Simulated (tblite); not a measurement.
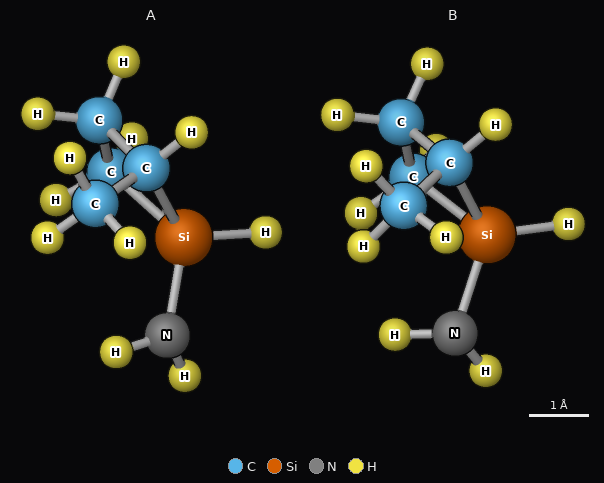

Two geometries of C₄H₁₁NSi, drawn at one scale. One is the start of a relaxation, the other its converged end. Style: ball-and-stick. Shown from a free direction.

Computed with GFN2-xTB geometry optimisation, gas phase (tblite). 

Question: Which one is relaxed?

Answer: Structure A is the relaxed one. The largest move after the best rigid fit is that of an H atom, 0.74 Å. By element the largest moves are H 0.74 Å, N 0.26 Å, Si 0.14 Å, C 0.13 Å. Some distances before and after: N–Si 1.785 → 1.722 Å, C–Si 1.869 → 1.917 Å, C–C 1.502 → 1.546 Å, H–N 1.048 → 1.007 Å. Among the angles between lasting bonds that change: Si–N–H 106.4° → 119.3°, C–Si–N 111.8° → 123.5°, N–Si–H 116.8° → 105.5°. Among other motions, torsion angles change about N–Si by about 25°. After 83 geometry steps the energy has fallen by 0.571 eV. The run took 1.5 s on 1 thread of Intel(R) Xeon(R) Processor @ 2.50GHz (shared host).
